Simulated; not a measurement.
# Structure of MgI₂

MgI₂ (space group Fm3̄m, No. 225); a = 7.414 Å. This is the relaxed structure, by PBEsol.

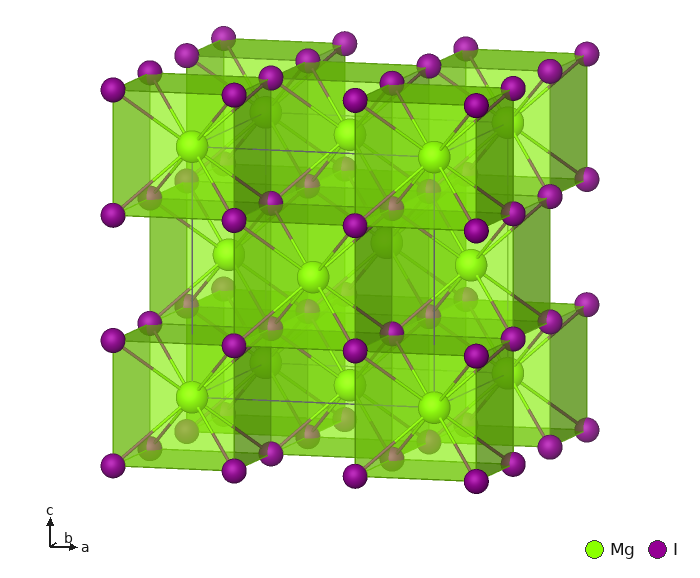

The Mg atoms sit inside the shaded polyhedra. The frame is the conventional cell. Atoms beyond the cell are drawn where they complete the neighbours of those inside.

Each Mg has eight I neighbours, 3.21 Å away, at the corners of a regular cube. The MgI₈ cubes share edges with one another. Each I is bound to four Mg. The bonds link all atoms into one three-dimensional net.

The conventional cell holds 4 formula units in 407.5 Å³, which makes a density of 4.53 g/cm³. This arrangement was built for the calculation; it isn't taken from a measured crystal.

Run time: 1.7 s on 4 threads of Intel Xeon Platinum 8488C (Sapphire Rapids), shared host (cell relaxation, PBEsol, MgI2, 3 atoms, k-mesh 6×6×6, cutoff 420 eV).
